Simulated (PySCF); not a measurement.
System: C₅H₈BFO.

```xyz
16

C     3.7195    0.2669   -0.7181
C     2.4975   -0.2413   -0.7202
O     1.4583    0.3911   -0.1288
B     0.1992   -0.0682   -0.0941
C    -0.8357    0.8305    0.6447
C    -2.1358    0.5830    0.8071
C    -2.8536   -0.6276    0.3012
F    -4.1855   -0.5726    0.6389
H     3.9294    1.2088   -0.2426
H     4.5334   -0.2484   -1.1919
H     2.2670   -1.1915   -1.1956
H    -0.0885   -1.0980   -0.6008
H    -0.4637    1.7540    1.0721
H    -2.7818    1.2716    1.3384
H    -2.4570   -1.5495    0.7410
H    -2.8105   -0.6998   -0.7913
```

Geometry: GFN2-xTB.

The calculation used PBE0/pcSseg-1, SCF density, gas phase, non-relativistic (PySCF).

### What can the converged electron density and electron localisation function tell about the bonding?

C–C (1.32 Å): ρ at the midpoint is about 2.3 e/Å³; the ELF peaks at about 0.95 between the atoms; a multiple bond.
B–O (1.34 Å): ρ at the midpoint is about 2.2 e/Å³; the ELF peaks at about 0.90 between the atoms, as expected for a polar covalent bond.
C–O (1.35 Å): ρ at the midpoint is about 2.3 e/Å³, with its minimum of 1.9 e/Å³ about 0.5 Å from C; the ELF peaks at about 0.90 between the atoms; a polar covalent bond.
C–F (1.38 Å): ρ is about 2.1 e/Å³ halfway, with its minimum of 1.7 e/Å³ about 0.5 Å from C; the ELF peaks at about 0.85 between the atoms: a polar covalent bond.

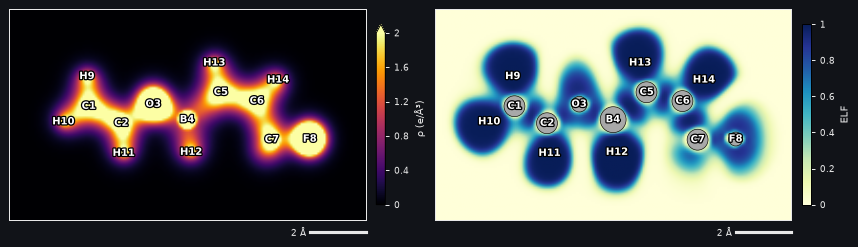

Computed electron density and electron localisation function on the plane of atoms C2, C1 and H9, in this order. Grey discs cover the atomic cores in the ELF map. 

Time and hardware: the PBE0/pcSseg-1 NMR shielding run behind this (16 atoms in its input) took 90 s (wall time) on one thread of Intel Xeon at 2.5 GHz, with a peak memory of 0.78 GiB. The host was shared, so the time is rough.
